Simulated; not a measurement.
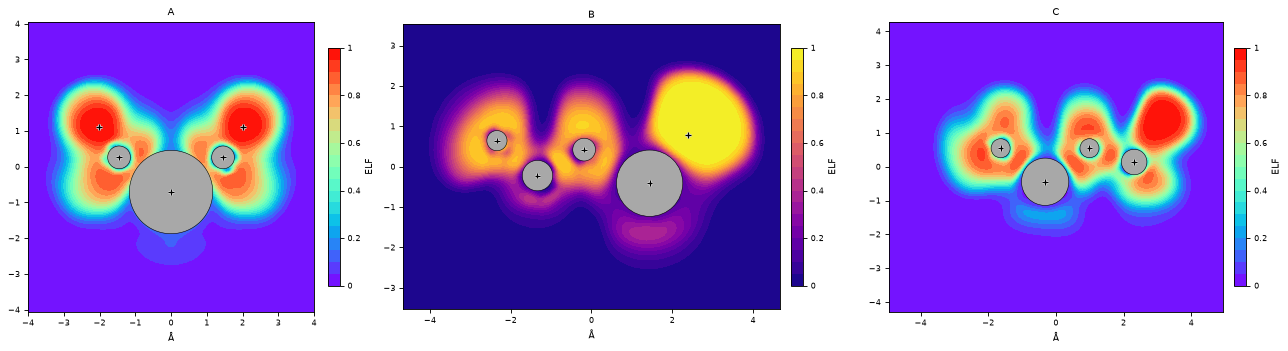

The electron localisation function of 3 systems, each on a plane through atoms (crosses mark nuclei in the plane; grey discs cover the cores).

Computed with an electronic-structure code, isolated molecule in a Gaussian basis; Kohn-Sham density functional theory, functional PBE0.

System 1: CH₆O₄Si, the plane of atoms O2, Si6 and O5. Geometry: PBE0-D4/def2-SVP.

```xyz
12

C    -1.5273    2.1054   -1.8481
O    -0.3900    1.4644   -2.3634
O    -0.7118   -1.3077   -2.4179
O     0.0715   -0.0328   -0.2461
O     1.6688   -0.1578   -2.5326
Si    0.1593   -0.0112   -1.8906
H    -1.5813    2.0199   -0.7495
H    -2.4543    1.6833   -2.2747
H    -1.4844    3.1726   -2.1145
H    -0.4905   -1.6191   -3.3003
H     0.0197   -0.9045    0.1557
H     2.1571    0.6666   -2.6154
```

System 2: ClH₄N₃W, the plane of atoms N2, W5 and N3. Geometry: PBE0-D4/def2-SVP; core potentials replace the inner electrons of W.

```xyz
9

Cl    1.5344    1.7831    1.4419
N    -1.1870    1.2224   -0.3862
N     1.2322   -0.1368   -1.2570
N    -0.3195   -1.2370    1.0061
W     0.2635    0.3792    0.1028
H    -1.8471    1.6550   -1.0240
H     1.5043   -0.2279   -2.2304
H     0.1497   -2.1332    0.9143
H    -1.2420   -1.3511    1.4155
```

System 3: CH₃F₃GeO, the plane of atoms C1, O6 and Ge5. Geometry: PBE0-D4/def2-SVP.

```xyz
9

C     0.9422   -0.3588   -0.9169
F     2.2293   -0.5864   -1.1335
F     0.5442    0.5949   -1.7755
F     0.2668   -1.4708   -1.2528
Ge   -0.8906    0.3776    1.0445
O     0.7467   -0.0135    0.3441
H    -1.4514    1.5767    0.2723
H    -1.7651   -0.8734    0.9081
H    -0.5336    0.7075    2.4927
```

Q: Match each panel to its system.

A: Panel A is system 2, ClH₄N₃W: the plane holds N, W and H. W–N (1.75 Å): the ELF peaks at about 0.75 in the valence shell of N, 0.5 Å from its nucleus, and drops to about 0.30 between the two atoms. Panel B is system 3, CH₃F₃GeO: the plane holds C, F, Ge, O and H. C–O (1.32 Å): the ELF peaks at about 0.90 between the atoms, as expected for a shared but strongly polarised pair. Panel C is system 1, CH₆O₄Si: the plane holds C, O and Si. C–O (1.40 Å): the ELF peaks at about 0.90 between the atoms (a polar covalent bond).

Time and hardware: 3 timed runs behind this (inputs of 9 to 12 atoms) took 5.7 to 11 s of wall time each, on 2 threads of Arm Neoverse V1 or Arm Neoverse V2. Launch command: `dft run input.yaml --threads 2 --pin off --max-ram 5220MiB --events-out events.jsonl --progress --plain --runs-dir runs`. The hosts were shared, and the program was a development build.
